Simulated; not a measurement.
Ligand exchange: SiH(CH3)Br2 + CH8O2Si2 → SiH(SiH3)Br2 + C2H8O2Si

Species: SiH(CH3)Br2, singlet; CH8O2Si2 `C[SiH](O)O[SiH3]`, singlet; SiH(SiH3)Br2, singlet; C2H8O2Si `CO[SiH](C)O`, singlet. The partners trade CH3 for SiH3: Si–CH3 and O–SiH3 bonds give way to Si–SiH3 and O–CH3.

Shapes, held fixed at every level: PBE0-D4/def2-TZVP. Flexible molecules stand in one conformer, not always the lowest. Programs: an electronic-structure code. Electronic energies: no zero-point or thermal term.

```json
{"level": "HF/def2-TZVPP", "kind": "Hartree–Fock", "ΔE (kJ/mol)": "+226.4", "less CCSD(T)/def2-TZVPP": "+13.0"}
{"level": "PBE-D4/def2-TZVPP", "kind": "GGA", "ΔE (kJ/mol)": "+185.5", "less CCSD(T)/def2-TZVPP": "-27.9"}
{"level": "r2SCAN-D4/def2-TZVPP", "kind": "meta-GGA", "ΔE (kJ/mol)": "+208.9", "less CCSD(T)/def2-TZVPP": "-4.5"}
{"level": "B2PLYP/def2-TZVPP", "kind": "double hybrid", "ΔE (kJ/mol)": "+215.1", "less CCSD(T)/def2-TZVPP": "+1.7"}
{"level": "MP2/def2-TZVPP", "kind": "perturbation theory", "ΔE (kJ/mol)": "+227.4", "less CCSD(T)/def2-TZVPP": "+14.0"}
{"level": "CCSD/def2-TZVPP", "kind": "coupled cluster or CI", "ΔE (kJ/mol)": "+216.1", "less CCSD(T)/def2-TZVPP": "+2.7"}
{"level": "CCSD(T)/def2-TZVPP", "kind": "coupled cluster or CI", "ΔE (kJ/mol)": "+213.4", "less CCSD(T)/def2-TZVPP": "0.0"}
```

The highest level, CCSD(T)/def2-TZVPP, gives ΔE = +213.4 kJ/mol; the levels span +185.5 to +227.4. The column of differences is taken from that level and isn't an error. No measured value is set beside it here. Relativity is left out for Br unless named. Correlated rows may include outer-core shells of Br, which these sets cover unevenly.

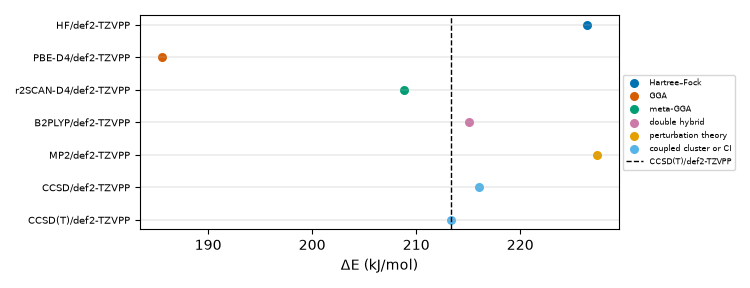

The values of the table, level by level.

Time and hardware: 18 timed runs behind this (inputs of 8 to 13 atoms) needed 1.9 s to 5.3 min of wall time each (median 8 s), on 2 to 4 threads of AMD EPYC 7R13 or Intel Xeon Platinum 8259CL (where recorded), plus one NVIDIA H100 GPU for 8 of the runs. Some hosts and some GPUs were shared, so the times are rough. The program was a development build.
